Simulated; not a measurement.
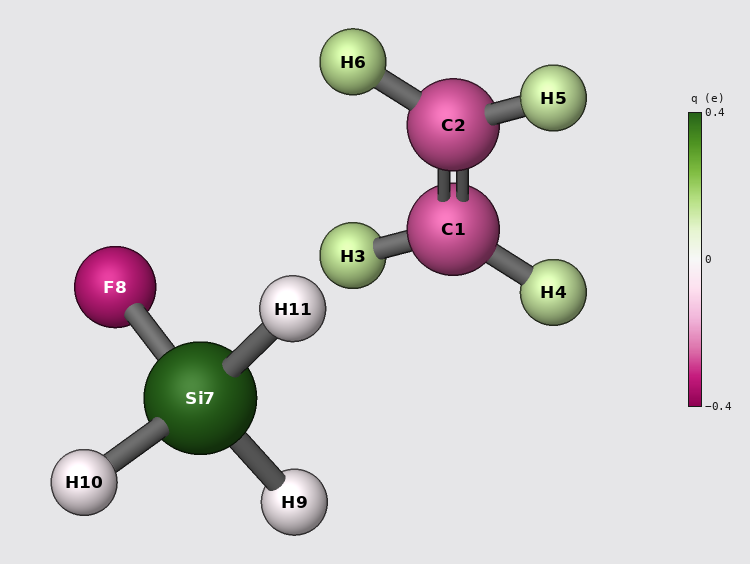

Atoms are coloured by their Mulliken charges. The geometry was computed by an optimisation with PBE0-D4/def2-TZVP. Properties computed with RKS PBE0-D4/def2-TZVP.

Q: Which atom carries the highest charge (most positive or least negative)?

A: Si7 (0.40 e).

Q: And the lowest?

A: F8 (−0.32 e).

List the Mulliken charges.

| atom | value (e) |
| --- | --- |
| C1 | −0.27 |
| C2 | −0.27 |
| H3 | 0.14 |
| H4 | 0.13 |
| H5 | 0.13 |
| H6 | 0.14 |
| Si7 | 0.40 |
| F8 | −0.32 |
| H9 | −0.03 |
| H10 | −0.03 |
| H11 | −0.03 |

Mulliken values depend strongly on the basis set and can even reverse the polarity of a bond.

The PBE0-D4/def2-TZVP relaxation behind this (11 atoms in its input) took 16 s on 4 threads of Intel Xeon 6975P-C. The host was shared, and the program was a development build.
